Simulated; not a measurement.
**Run report: SiN2H6O, molecular dynamics (part 4 of 5)**

The same run, continued: SiN2H6O; RKS revPBE-D4/6-31G*. It belongs to a series of runs on one base structure; here: dynamics from the highest image of the converged band.

Geometry of the input (Å):
```
Si -0.3121  -0.1045  0.3131
H  0.8105  -0.0669  1.5322
N  1.5909  -0.0253  0.3204
H  2.1604  -0.8529  0.1172
H  2.0972  0.8589  0.2121
O  -0.6064  1.2264  -0.7206
H  -1.4188  1.6955  -0.4452
N  -0.5066  -1.6655  -0.4821
H  -1.3303  -2.2071  -0.2113
H  -0.4192  -1.6685  -1.5053
```

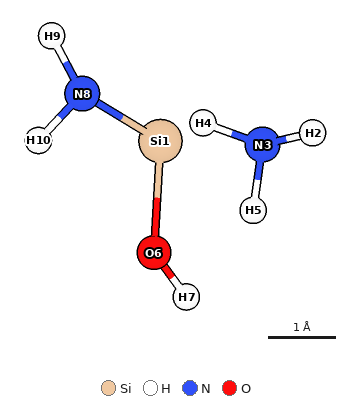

The geometry at step 100 of the log (ball-and-stick view, seen at a tilt; atoms are numbered from 1 in the order of the input).

Trajectory as extended XYZ, continued
```
10
Properties=species:S:1:pos:R:3:forces:R:3 step=67 time_fs=33.5 energy=-12999.44381 temperature=927.5
Si   -0.5383   -0.1233    0.3787   -0.1955   0.0419   0.1740
H     2.5831    0.0059    1.1956   -2.4894  -0.1750  -2.5663
N     1.7581    0.0107    0.4015    1.4852   0.5045   0.6347
H     1.8758   -0.7095   -0.3259    0.5575  -0.7595   0.7158
H     1.8549    0.8392   -0.2142    0.1857   0.4209   0.7676
O    -0.5104    1.2221   -0.7800   -0.6223   0.0529   0.9286
H    -1.1344    1.8518   -0.2942    0.9029  -0.6208  -0.7644
N    -0.4576   -1.6630   -0.5505   -0.0489   0.1855   0.0551
H    -1.1843   -2.2865   -0.1768    0.2406  -0.0105  -0.0497
H    -0.3201   -1.8840   -1.5468   -0.0158   0.3600   0.1046
10
Properties=species:S:1:pos:R:3:forces:R:3 step=69 time_fs=34.5 energy=-12999.57349 temperature=1051.1
Si   -0.5516   -0.1237    0.3843   -0.1380   0.0431   0.0401
H     2.5967    0.0006    1.1414   -1.9576  -0.1225  -1.8991
N     1.7756    0.0143    0.4027    0.8487  -0.0535  -0.4199
H     1.8450   -0.7424   -0.3261    0.5235   0.1000   1.1608
H     1.8229    0.8580   -0.2048    0.2932   0.0678   0.7195
O    -0.5051    1.2194   -0.7829   -0.5960   0.0072   0.9469
H    -1.1149    1.8688   -0.3073    0.8693  -0.6445  -0.7164
N    -0.4523   -1.6629   -0.5547   -0.1020   0.2937   0.3166
H    -1.1748   -2.2922   -0.1845    0.2197  -0.0364   0.0026
H    -0.3317   -1.8730   -1.5491    0.0391   0.3451  -0.1512
10
Properties=species:S:1:pos:R:3:forces:R:3 step=72 time_fs=36.0 energy=-12999.67986 temperature=1150.5
Si   -0.5715   -0.1243    0.3927   -0.0699   0.0436  -0.1698
H     2.5869   -0.0096    1.0308    0.5930  -0.0880   0.5218
N     1.8026    0.0196    0.4036   -1.7620  -0.5567  -2.8040
H     1.8081   -0.7881   -0.3053    0.4681   1.0489   1.3282
H     1.7804    0.8864   -0.1781    0.3897  -0.4096   0.5282
O    -0.4979    1.2153   -0.7862   -0.0836  -0.6249   0.6171
H    -1.0712    1.8838   -0.3388    0.3357  -0.1191  -0.2760
N    -0.4445   -1.6624   -0.5605   -0.0906   0.4949   0.5701
H    -1.1567   -2.3015   -0.1958    0.1361  -0.1266   0.0901
H    -0.3484   -1.8504   -1.5558    0.0836   0.3376  -0.4057
10
Properties=species:S:1:pos:R:3:forces:R:3 step=75 time_fs=37.5 energy=-12999.47074 temperature=955.4
Si   -0.5914   -0.1248    0.4009   -0.0462   0.0495  -0.3684
H     2.5924   -0.0218    0.9324    4.0580  -0.1438   3.1085
N     1.8267    0.0241    0.4002   -5.0995  -0.5185  -4.4062
H     1.7811   -0.8124   -0.2570    0.3397   1.2076   0.7533
H     1.7461    0.9066   -0.1404    0.4212  -0.5462   0.1263
O    -0.4907    1.2103   -0.7886    0.6196  -1.6198   0.1230
H    -1.0206    1.8969   -0.3760   -0.3922   0.7582   0.3256
N    -0.4368   -1.6612   -0.5655   -0.0413   0.6528   0.4787
H    -1.1357   -2.3136   -0.2053    0.0707  -0.2050   0.1341
H    -0.3633   -1.8204   -1.5707    0.0701   0.3652  -0.2750
10
Properties=species:S:1:pos:R:3:forces:R:3 step=78 time_fs=39.0 energy=-12999.59497 temperature=1069.1
Si   -0.6115   -0.1253    0.4089   -0.0482   0.0661  -0.5233
H     2.6745   -0.0366    0.8929    1.9648   0.1225   1.5693
N     1.8437    0.0277    0.3906   -2.6814  -0.2791  -1.0968
H     1.7613   -0.8124   -0.1935    0.1074   0.3762  -0.4318
H     1.7208    0.9157   -0.1003    0.3890  -0.2208  -0.4500
O    -0.4828    1.2031   -0.7909    0.6981  -1.8983   0.0609
H    -0.9774    1.9251   -0.4069   -0.4967   0.9173   0.4651
N    -0.4292   -1.6589   -0.5698   -0.0581   0.7324   0.1751
H    -1.1130   -2.3299   -0.2121    0.0970  -0.1916   0.0926
H    -0.3768   -1.7825   -1.5909    0.0282   0.3753   0.1390
10
Properties=species:S:1:pos:R:3:forces:R:3 step=81 time_fs=40.5 energy=-12999.52490 temperature=1003.3
Si   -0.6315   -0.1258    0.4165   -0.0449   0.0882  -0.6212
H     2.7970   -0.0485    0.8868   -1.6850   0.4856  -0.5994
N     1.8567    0.0310    0.3793    1.3396   0.1861   2.6513
H     1.7437   -0.8051   -0.1393   -0.1462  -0.8824  -1.5378
H     1.7039    0.9203   -0.0697    0.3271   0.1992  -0.9041
O    -0.4740    1.1936   -0.7930    0.0794  -1.0409   0.4828
H    -0.9436    1.9711   -0.4288    0.0930  -0.0456   0.0798
N    -0.4216   -1.6555   -0.5739   -0.1558   0.7799  -0.0215
H    -1.0881   -2.3501   -0.2169    0.2013  -0.0837  -0.0162
H    -0.3897   -1.7367   -1.6083   -0.0086   0.3136   0.4861
10
Properties=species:S:1:pos:R:3:forces:R:3 step=83 time_fs=41.5 energy=-12999.35251 temperature=839.6
Si   -0.6449   -0.1260    0.4213   -0.0235   0.1042  -0.6612
H     2.8636   -0.0512    0.8784   -2.8282   0.5774  -1.1911
N     1.8661    0.0333    0.3737    2.5858   0.2410   3.5156
H     1.7306   -0.8088   -0.1199   -0.2106  -1.0773  -1.6944
H     1.6966    0.9251   -0.0595    0.3107   0.2360  -0.9999
O    -0.4680    1.1863   -0.7941   -0.3123  -0.3663   0.7358
H    -0.9210    2.0026   -0.4418    0.4597  -0.7787  -0.1637
N    -0.4168   -1.6526   -0.5765   -0.2267   0.8256   0.0057
H    -1.0693   -2.3648   -0.2202    0.2702   0.0027  -0.0962
H    -0.3983   -1.7023   -1.6145   -0.0250   0.2354   0.5495
10
Properties=species:S:1:pos:R:3:forces:R:3 step=86 time_fs=43.0 energy=-12999.30992 temperature=798.3
Si   -0.6650   -0.1263    0.4280    0.0475   0.1319  -0.6997
H     2.9122   -0.0449    0.8445   -3.1354   0.5455  -1.2896
N     1.8836    0.0369    0.3698    2.6668  -0.4370   2.8221
H     1.7076   -0.8312   -0.1197   -0.0202   0.0206  -1.0211
H     1.6913    0.9356   -0.0617    0.3542  -0.1730  -0.8424
O    -0.4594    1.1751   -0.7948   -0.5327   0.1088   0.8410
H    -0.8783    2.0349   -0.4644    0.6279  -1.3245  -0.2603
N    -0.4097   -1.6471   -0.5805   -0.2726   0.9448   0.2754
H    -1.0360   -2.3866   -0.2270    0.3073   0.0831  -0.1830
H    -0.4117   -1.6468   -1.6144   -0.0429   0.0998   0.3576
10
Properties=species:S:1:pos:R:3:forces:R:3 step=89 time_fs=44.5 energy=-12999.49959 temperature=978.8
Si   -0.6850   -0.1265    0.4342    0.1476   0.1603  -0.7320
H     2.8956   -0.0271    0.7839   -1.8417   0.3435  -0.6525
N     1.9050    0.0399    0.3700    0.9690  -0.9623   1.0198
H     1.6844   -0.8530   -0.1413    0.3238   1.2949  -0.1466
H     1.6937    0.9421   -0.0818    0.4139  -0.7429  -0.5031
O    -0.4515    1.1639   -0.7945   -0.3285  -0.3193   0.6301
H    -0.8229    2.0401   -0.4921    0.3527  -0.9537  -0.0354
N    -0.4031   -1.6401   -0.5840   -0.2193   1.1343   0.6461
H    -0.9964   -2.4068   -0.2377    0.2422   0.0604  -0.2050
H    -0.4261   -1.5891   -1.6070   -0.0599  -0.0151  -0.0216
10
Properties=species:S:1:pos:R:3:forces:R:3 step=92 time_fs=46.0 energy=-12999.53062 temperature=1007.4
Si   -0.7049   -0.1266    0.4399    0.2422   0.1766  -0.7628
H     2.8437   -0.0022    0.7107    1.9824  -0.0183   0.8474
N     1.9276    0.0415    0.3718   -3.0603  -0.7825  -1.2425
H     1.6680   -0.8484   -0.1665    0.5801   1.6693   0.3687
H     1.7048    0.9333   -0.1128    0.3862  -0.9559  -0.1990
O    -0.4440    1.1522   -0.7933    0.0964  -1.5281   0.2224
H    -0.7603    2.0261   -0.5203   -0.1528   0.2080   0.3871
N    -0.3968   -1.6314   -0.5866   -0.1262   1.3701   0.8180
H    -0.9516   -2.4257   -0.2527    0.1219  -0.0331  -0.1775
H    -0.4417   -1.5317   -1.5998   -0.0697  -0.1061  -0.2618
10
Properties=species:S:1:pos:R:3:forces:R:3 step=94 time_fs=47.0 energy=-12999.41325 temperature=899.5
Si   -0.7181   -0.1266    0.4433    0.2935   0.1738  -0.7703
H     2.8270    0.0147    0.6697    4.6173  -0.1995   1.6603
N     1.9404    0.0418    0.3722   -5.6464  -0.4845  -2.1657
H     1.6637   -0.8259   -0.1797    0.6462   1.3401   0.4311
H     1.7169    0.9162   -0.1363    0.3011  -0.7537  -0.1123
O    -0.4389    1.1434   -0.7923    0.2832  -2.2709  -0.0062
H    -0.7196    2.0175   -0.5350   -0.3907   0.9320   0.6138
N    -0.3928   -1.6245   -0.5876   -0.0990   1.5151   0.7318
H    -0.9201   -2.4386   -0.2648    0.0552  -0.0791  -0.1554
H    -0.4529   -1.4946   -1.5977   -0.0604  -0.1733  -0.2270
10
Properties=species:S:1:pos:R:3:forces:R:3 step=97 time_fs=48.5 energy=-12999.59206 temperature=1066.7
Si   -0.7377   -0.1265    0.4480    0.3648   0.1446  -0.7420
H     2.8810    0.0365    0.6362    2.7758  -0.2605   0.8434
N     1.9528    0.0418    0.3702   -3.4513   0.1535  -0.7323
H     1.6685   -0.7708   -0.1926    0.5079  -0.0186  -0.0246
H     1.7401    0.8788   -0.1738    0.1284   0.0212  -0.2154
O    -0.4311    1.1276   -0.7909    0.1497  -2.1418  -0.0220
H    -0.6654    2.0212   -0.5462   -0.3221   0.8127   0.5904
N    -0.3868   -1.6120   -0.5882   -0.1681   1.6155   0.4077
H    -0.8719   -2.4593   -0.2858    0.0260  -0.0323  -0.1461
H    -0.4708   -1.4423   -1.5982   -0.0110  -0.2943   0.0410
10
Properties=species:S:1:pos:R:3:forces:R:3 step=100 time_fs=50.0 energy=-12999.61714 temperature=1092.0
Si   -0.7570   -0.1263    0.4521    0.4433   0.0948  -0.6741
H     2.9915    0.0525    0.6204   -1.3959  -0.3487  -0.4109
N     1.9601    0.0421    0.3671    1.1130   1.1920   1.5212
H     1.6840   -0.7169   -0.2067    0.2077  -1.7416  -0.8394
H     1.7662    0.8418   -0.2160    0.0537   0.7970  -0.3403
O    -0.4230    1.1090   -0.7894   -0.1980  -0.8080   0.2239
H    -0.6178    2.0405   -0.5451   -0.0268  -0.4565   0.2698
N    -0.3811   -1.5971   -0.5882   -0.3339   1.4988   0.1170
H    -0.8230   -2.4805   -0.3100    0.0709   0.1663  -0.1533
H    -0.4888   -1.3963   -1.5978    0.0659  -0.3942   0.2861
10
Properties=species:S:1:pos:R:3:forces:R:3 step=103 time_fs=51.5 energy=-12999.43651 temperature=920.9
Si   -0.7760   -0.1259    0.4556    0.5352   0.0460  -0.6024
H     3.0764    0.0612    0.5972   -3.0498  -0.3935  -0.7730
N     1.9686    0.0441    0.3661    2.6450   1.4252   1.5658
H     1.7046   -0.6979   -0.2373    0.2594  -1.9627  -0.7324
H     1.7937    0.8208   -0.2648    0.1215   0.8381  -0.0660
O    -0.4153    1.0893   -0.7877   -0.3689   0.2239   0.3851
H    -0.5711    2.0506   -0.5381    0.0896  -1.3736   0.0330
N    -0.3759   -1.5799   -0.5880   -0.4814   1.2103   0.0381
H    -0.7726   -2.4980   -0.3375    0.1140   0.3932  -0.1251
H    -0.5054   -1.3586   -1.5916    0.1353  -0.4069   0.2769
10
Properties=species:S:1:pos:R:3:forces:R:3 step=106 time_fs=53.0 energy=-12999.48217 temperature=963.6
Si   -0.7945   -0.1256    0.4588    0.6367   0.0045  -0.5599
H     3.0983    0.0615    0.5583   -2.9603  -0.3506  -0.5902
N     1.9811    0.0483    0.3674    2.2060   0.6126  -0.3354
H     1.7312   -0.7184   -0.2818    0.5574  -0.6015   0.4546
H     1.8237    0.8167   -0.3144    0.1731   0.2605   0.5319
O    -0.4080    1.0698   -0.7854   -0.3561   0.2840   0.3449
H    -0.5228    2.0328   -0.5300    0.0080  -1.2730   0.0227
N    -0.3715   -1.5608   -0.5877   -0.5286   0.8896   0.1536
H    -0.7199   -2.5073   -0.3675    0.0896   0.4847  -0.0259
H    -0.5192   -1.3295   -1.5800    0.1744  -0.3110   0.0037
10
Properties=species:S:1:pos:R:3:forces:R:3 step=108 time_fs=54.0 energy=-12999.56809 temperature=1045.3
Si   -0.8066   -0.1254    0.4606    0.7027  -0.0260  -0.5512
H     3.0773    0.0574    0.5250   -2.0756  -0.2888  -0.2618
N     1.9914    0.0516    0.3681    1.3451   0.0505  -1.6821
H     1.7551   -0.7413   -0.3078    0.5924   0.3070   1.1695
H     1.8458    0.8180   -0.3420    0.1256  -0.1325   0.8776
O    -0.4034    1.0570   -0.7836   -0.3069  -0.2259   0.1964
H    -0.4904    2.0055   -0.5243   -0.0935  -0.6287   0.1513
N    -0.3690   -1.5473   -0.5874   -0.5102   0.7229   0.2582
H    -0.6836   -2.5078   -0.3879    0.0320   0.4292   0.0747
H    -0.5263   -1.3140   -1.5718    0.1884  -0.2077  -0.2325
10
Properties=species:S:1:pos:R:3:forces:R:3 step=111 time_fs=55.5 energy=-12999.56431 temperature=1040.6
Si   -0.8243   -0.1250    0.4630    0.7818  -0.0870  -0.5450
H     3.0147    0.0464    0.4719    0.9580  -0.1884   0.4611
N     2.0081    0.0566    0.3668   -1.1805  -0.5003  -3.0106
H     1.8011   -0.7687   -0.3249    0.3208   1.0557   1.6418
H     1.8807    0.8170   -0.3673   -0.0727  -0.4002   1.0625
O    -0.3968    1.0374   -0.7808   -0.2727  -1.3556  -0.1447
H    -0.4437    1.9564   -0.5124   -0.1998   0.7499   0.4638
N    -0.3658   -1.5261   -0.5866   -0.4735   0.5740   0.2774
H    -0.6289   -2.5013   -0.4169   -0.0815   0.2132   0.2403
H    -0.5336   -1.2941   -1.5641    0.2201  -0.0612  -0.4465
10
Properties=species:S:1:pos:R:3:forces:R:3 step=114 time_fs=57.0 energy=-12999.40637 temperature=892.4
Si   -0.8414   -0.1248    0.4649    0.8172  -0.1650  -0.5021
H     2.9739    0.0312    0.4285    4.2448  -0.1219   1.0438
N     2.0230    0.0609    0.3610   -3.6389  -0.6766  -2.9428
H     1.8535   -0.7747   -0.3078   -0.1995   0.9606   1.3529
H     1.9139    0.8082   -0.3705   -0.3322  -0.1647   0.7301
O    -0.3906    1.0160   -0.7781   -0.3280  -1.5215  -0.2837
H    -0.4010    1.9219   -0.4908   -0.1862   1.2283   0.5449
N    -0.3635   -1.5040   -0.5853   -0.4960   0.4476   0.0214
H    -0.5759   -2.4902   -0.4408   -0.1701   0.0026   0.3672
H    -0.5360   -1.2757   -1.5655    0.2889   0.0106  -0.3317
10
Properties=species:S:1:pos:R:3:forces:R:3 step=117 time_fs=58.5 energy=-12999.52151 temperature=998.7
Si   -0.8578   -0.1246    0.4665    0.8071  -0.2417  -0.3947
H     3.0150    0.0137    0.4066    2.4840   0.1192   1.0346
N     2.0329    0.0642    0.3508   -1.1014  -0.4840  -1.1059
H     1.9016   -0.7615   -0.2628   -0.7725  -0.0816   0.3128
H     1.9402    0.7965   -0.3588   -0.5046   0.4622  -0.0500
O    -0.3849    0.9928   -0.7758   -0.3377  -0.1232   0.0190
H    -0.3624    1.9112   -0.4584   -0.1788   0.2019   0.1416
N    -0.3619   -1.4813   -0.5841   -0.5632   0.1538  -0.3712
H    -0.5265   -2.4788   -0.4569   -0.2047  -0.0183   0.4164
H    -0.5323   -1.2572   -1.5737    0.3718   0.0117  -0.0025
10
Properties=species:S:1:pos:R:3:forces:R:3 step=119 time_fs=59.5 energy=-12999.52140 temperature=998.6
Si   -0.8685   -0.1246    0.4674    0.7838  -0.2830  -0.2978
H     3.0756    0.0031    0.4044    0.0094   0.3570   0.8196
N     2.0383    0.0660    0.3429    1.6680  -0.0427   0.5232
H     1.9252   -0.7523   -0.2275   -1.0497  -1.1220  -0.5869
H     1.9519    0.7932   -0.3504   -0.5171   0.8276  -0.5673
O    -0.3813    0.9771   -0.7743   -0.2830   0.9622   0.2870
H    -0.3389    1.9081   -0.4344   -0.2197  -0.6110  -0.2063
N    -0.3613   -1.4660   -0.5836   -0.5904  -0.1688  -0.5726
H    -0.4959   -2.4713   -0.4627   -0.2109   0.0796   0.4079
H    -0.5254   -1.2446   -1.5796    0.4094   0.0011   0.1933
10
Properties=species:S:1:pos:R:3:forces:R:3 step=122 time_fs=61.0 energy=-12999.33438 temperature=821.8
Si   -0.8839   -0.1248    0.4685    0.7410  -0.3283  -0.1522
H     3.1620   -0.0060    0.4150   -2.2407   0.5654   0.4264
N     2.0488    0.0686    0.3320    3.8724   0.5417   1.7915
H     1.9416   -0.7603   -0.1869   -1.1302  -1.7965  -1.2497
H     1.9604    0.8031   -0.3486   -0.3930   0.7096  -0.7864
O    -0.3763    0.9547   -0.7716   -0.1904   1.9373   0.5011
H    -0.3076    1.8914   -0.4029   -0.2873  -1.1523  -0.5342
N    -0.3612   -1.4433   -0.5835   -0.5629  -0.7404  -0.6432
H    -0.4539   -2.4583   -0.4642   -0.2279   0.2599   0.3547
H    -0.5078   -1.2259   -1.5849    0.4191   0.0035   0.2921
10
Properties=species:S:1:pos:R:3:forces:R:3 step=125 time_fs=62.5 energy=-12999.30090 temperature=788.3
Si   -0.8988   -0.1253    0.4695    0.7023  -0.3616  -0.0425
H     3.2028   -0.0032    0.4349   -2.8490   0.5739   0.0884
N     2.0650    0.0720    0.3235    3.9391  -0.0094   1.0274
H     1.9343   -0.8033   -0.1708   -0.8030  -0.3684  -0.6195
H     1.9606    0.8270   -0.3625   -0.1757  -0.1730  -0.3157
O    -0.3715    0.9349   -0.7683   -0.1866   1.9150   0.3713
H    -0.2824    1.8515   -0.3823   -0.2750  -0.6773  -0.4939
N    -0.3619   -1.4217   -0.5844   -0.4691  -1.2331  -0.4213
H    -0.4169   -2.4400   -0.4581   -0.2673   0.2963   0.2774
H    -0.4812   -1.2070   -1.5843    0.3843   0.0375   0.1284
10
Properties=species:S:1:pos:R:3:forces:R:3 step=128 time_fs=64.0 energy=-12999.34424 temperature=829.4
Si   -0.9131   -0.1260    0.4705    0.6711  -0.3872   0.0214
H     3.1841    0.0117    0.4569   -2.1920   0.4323  -0.0958
N     2.0872    0.0754    0.3166    2.5843  -0.7805  -0.1608
H     1.9101   -0.8538   -0.1679   -0.3048   1.3837   0.1883
H     1.9570    0.8472   -0.3831    0.0294  -1.0047   0.2562
O    -0.3670    0.9175   -0.7646   -0.3133   1.1031  -0.0917
H    -0.2629    1.7983   -0.3718   -0.1382   0.5864  -0.0981
N    -0.3634   -1.4020   -0.5859   -0.3694  -1.5144  -0.0691
H    -0.3856   -2.4156   -0.4461   -0.3110   0.1073   0.1921
H    -0.4463   -1.1872   -1.5811    0.3438   0.0740  -0.1426
10
Properties=species:S:1:pos:R:3:forces:R:3 step=131 time_fs=65.5 energy=-12999.32220 temperature=807.0
Si   -0.9269   -0.1270    0.4715    0.6376  -0.3969   0.0598
H     3.1212    0.0356    0.4775    0.3468   0.1531   0.1003
N     2.1132    0.0776    0.3095   -0.5120  -0.9947  -1.0150
H     1.8791   -0.8763   -0.1616    0.1393   2.1147   0.5862
H     1.9539    0.8469   -0.3986    0.1405  -1.2359   0.5276
O    -0.3629    0.9017   -0.7609   -0.4480   0.5285  -0.4993
H    -0.2463    1.7574   -0.3634    0.0150   1.5805   0.2476
N    -0.3654   -1.3847   -0.5876   -0.3107  -1.6034   0.1384
H    -0.3609   -2.3892   -0.4299   -0.3324  -0.2021   0.0987
H    -0.4040   -1.1660   -1.5807    0.3239   0.0562  -0.2443
10
Properties=species:S:1:pos:R:3:forces:R:3 step=133 time_fs=66.5 energy=-12999.23135 temperature=720.6
Si   -0.9358   -0.1279    0.4722    0.6087  -0.3892   0.0816
H     3.0800    0.0539    0.4921    2.9325  -0.0391   0.5343
N     2.1304    0.0782    0.3040   -3.3158  -0.9003  -1.4059
H     1.8595   -0.8670   -0.1510    0.3446   1.9518   0.6272
H     1.9533    0.8321   -0.4031    0.1461  -0.9759   0.4492
O    -0.3605    0.8916   -0.7589   -0.4213   0.9373  -0.4345
H    -0.2353    1.7476   -0.3553    0.0107   1.4171   0.1387
N    -0.3670   -1.3745   -0.5886   -0.2892  -1.6377   0.1208
H    -0.3485   -2.3735   -0.4178   -0.3295  -0.3613   0.0239
H    -0.3719   -1.1511   -1.5832    0.3132  -0.0027  -0.1354
```

Run time: the revPBE-D4/6-31G* dynamics run behind this (10 atoms in its input) took 6.6 min (wall time) on one thread of Arm Neoverse V2, with a peak memory of 0.11 GiB. The command was `dft run input.yaml --threads 1 --pin off --max-ram 2048MiB --backend cpu --events-out ev --progress --plain --runs-dir out`. The host was shared with other jobs. The program was a development build.
